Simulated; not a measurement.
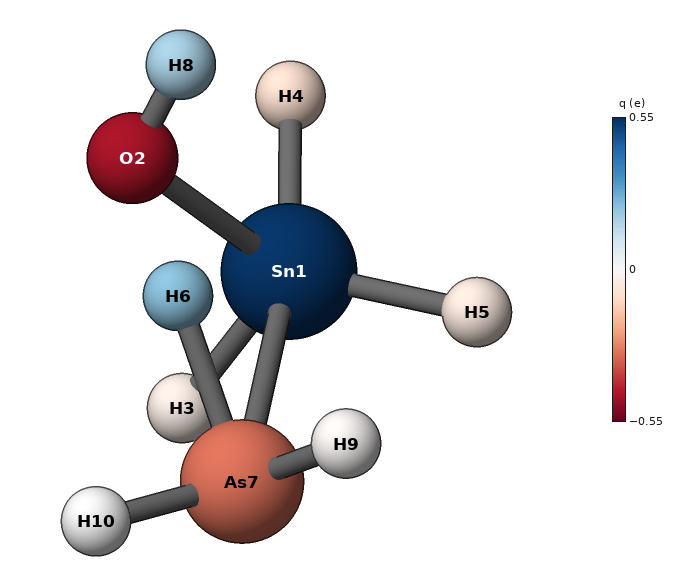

Atoms are coloured by their Mulliken charges. Geometry: start. Method: RKS PBE0-D4/def2-SVP, core potentials on Sn.

List the Mulliken charges.

| atom | value (e) |
| --- | --- |
| Sn1 | 0.54 |
| O2 | −0.45 |
| H3 | −0.04 |
| H4 | −0.09 |
| H5 | −0.05 |
| H6 | 0.22 |
| As7 | −0.30 |
| H8 | 0.18 |
| H9 | −0.01 |
| H10 | 0.00 |

Mulliken values depend strongly on the basis set and can even reverse the polarity of a bond.

Timing: the PBE0-D4/def2-SVP run behind this (10 atoms in its input) took 41 s on 8 threads of Arm Neoverse V2. The host was shared with other jobs. The program was a development build.
